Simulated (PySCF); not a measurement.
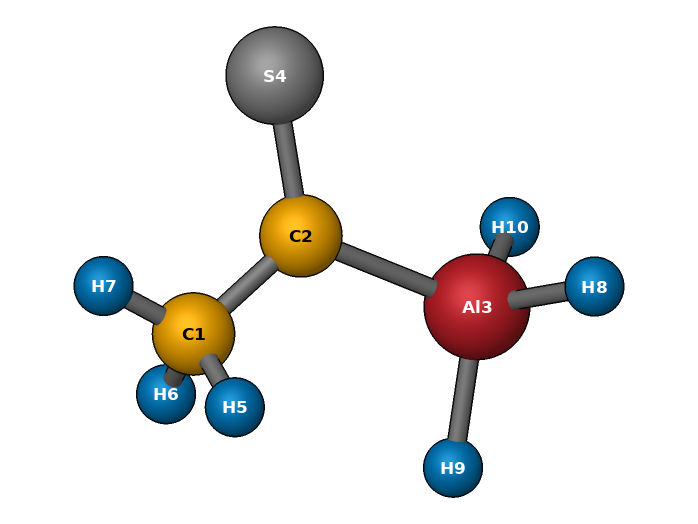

State: charge −1, singlet. Computed geometry: PBE0-D3(BJ)/def2-SVP optimisation. No frequency run is at hand to confirm it as a minimum. Properties computed with GIAO PBE0/pcSseg-1 NMR shielding, non-relativistic, IEF-PCM tetrahydrofuran (PySCF 2.14.0). Principal shieldings σ11 ≤ σ22 ≤ σ33, span Ω = σ33 − σ11, skew κ = 3(σiso − σ22)/Ω.

Give the shielding tensors of the S atoms.

```
atom      σ11     σ22    σ33    σiso       Ω      κ
  S4  −1972.3  −505.3  576.3  −633.8  2548.5  −0.15
```

Shieldings and span in ppm.

Run time: the PBE0/pcSseg-1 NMR shielding run behind this (10 atoms in its input) took 8.8 s on one thread (processor not recorded).
